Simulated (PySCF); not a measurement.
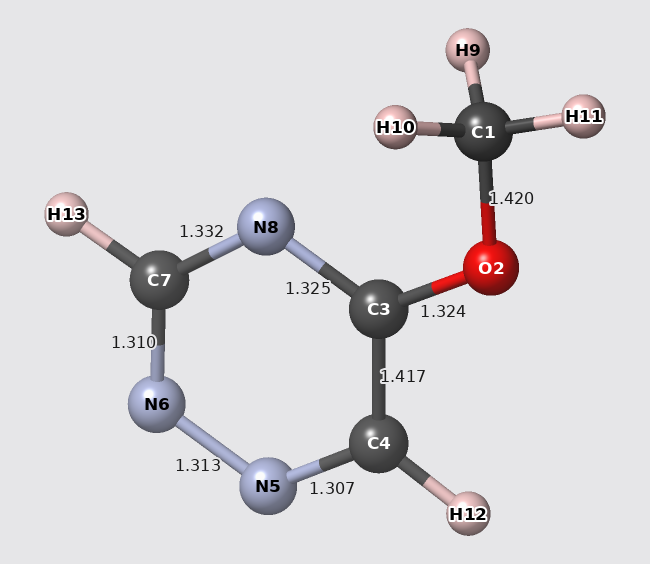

The numbers beside the sticks are distances in Å. Sticks don't show bond order. The geometry was computed by an optimisation with GFN2-xTB. No frequency run is at hand to confirm it as a minimum.

Q: Which of the marked bonds are single, double, triple or aromatic?

A: C1–O2 single; O2–C3 single; C3–C4 aromatic; C3–N8 aromatic; C4–N5 aromatic; N5–N6 aromatic; N6–C7 aromatic; C7–N8 aromatic.

Q: Give the structure as SMILES.

A: COc1cnncn1

Timing: the TDDFT wB97X-D/def2-SVPD run behind this (13 atoms in its input) took 96 s (wall time) on one thread (processor not recorded).
